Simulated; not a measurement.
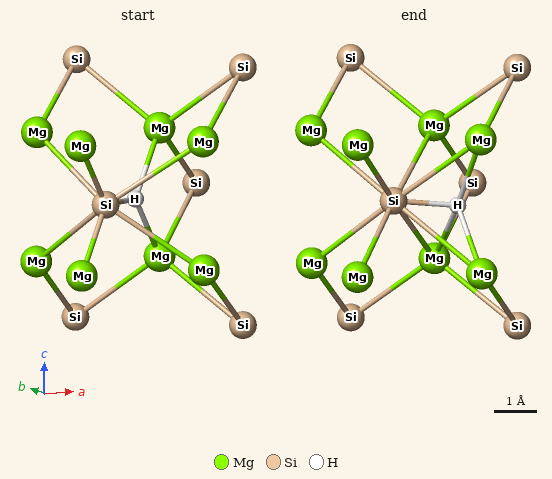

The structure of a defect cell of composition Mg64Si32H before (left) and after (right) a relaxation, at one scale.

A ball-and-stick model of the atoms within 4.2 Å of the atom that moves most (axes of the cell of the calculation (origin shifted)), seen slightly off an axis.

Computed with DFT, PBEsol, PAW, plane waves. Settings: plane-wave cutoff 420 eV; k-point mesh 1 × 1 × 1; mesh shifted by (0.25, 0.25, 0.25); collinear spin; atoms relaxed in a fixed cell; force threshold 0.03 eV/Å; at most 80 steps.

**What changed between the two?**

The atom that moves furthest is the H atom (1.18 Å roughly along [3 −2 0]). Largest moves by element: H 1.18 Å, Si 0.76 Å, Mg 0.11 Å. The cell stays as it was. Near-neighbour distances that change, for instance: H–Mg 2.820 → 2.140 Å, Mg–Si 2.139 → 2.768 Å, Mg–Si 3.428 → 2.809 Å, Mg–Si 3.414 → 2.833 Å. New bonds form, among them: Mg–Si (3.43 → 2.81 Å). Over 12 geometry steps the energy falls by 2.848 eV per cell of the calculation. The largest force component goes from 4.6 to 0.025 eV/Å.

Time and hardware: the PBEsol relaxation behind this (97 atoms in its input) took 15 s on one NVIDIA GB200 GPU, with 8 threads of Arm Neoverse V2. The host was shared with other jobs. The program was a development build.
